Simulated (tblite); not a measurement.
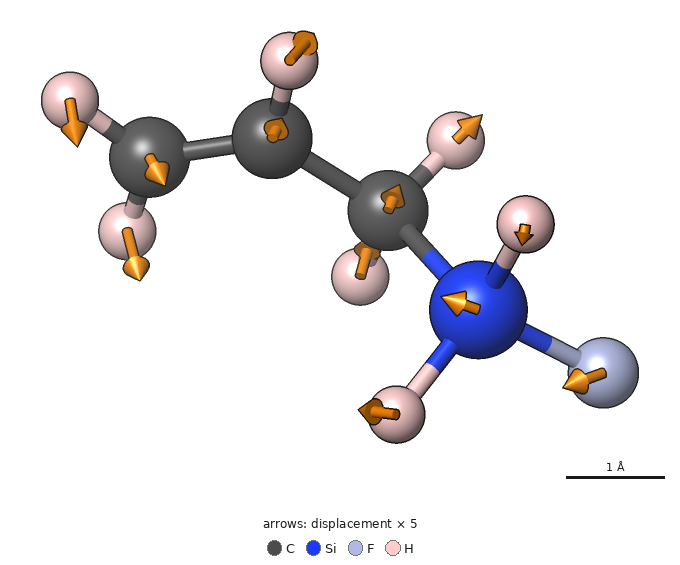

A relaxation of C₃H₇FSi. The starting structure is drawn; orange arrows show the displacements, magnified 5 times. The two geometries are superimposed by the best rigid fit.

Style: ball-and-stick. Shown from a free direction.

Computed with GFN2-xTB geometry optimisation, gas phase in tblite. 

Atoms of which element are displaced furthest, and by how much?

Answer. Hydrogen: up to 0.16 Å, against 0.11 Å for fluorine.

Describe the change and its energy.

Answer. An H atom moves most after the best rigid fit: 0.16 Å. Largest moves by element: H 0.16 Å, F 0.11 Å, C 0.09 Å, Si 0.09 Å. Among the contacts that change: H–Si 1.490 → 1.456 Å, C–C 1.344 → 1.321 Å, C–H 1.103 → 1.082 Å, C–Si 1.890 → 1.903 Å. Among the angles between lasting bonds that change: H–Si–H 110.0° → 114.3°, F–Si–H 109.3° → 105.1°, F–Si–H 107.9° → 104.6°. Over 58 geometry steps the energy falls by 1.99 kcal/mol. The run took 0.41 s on 1 thread of Arm Neoverse N1, on a shared host.
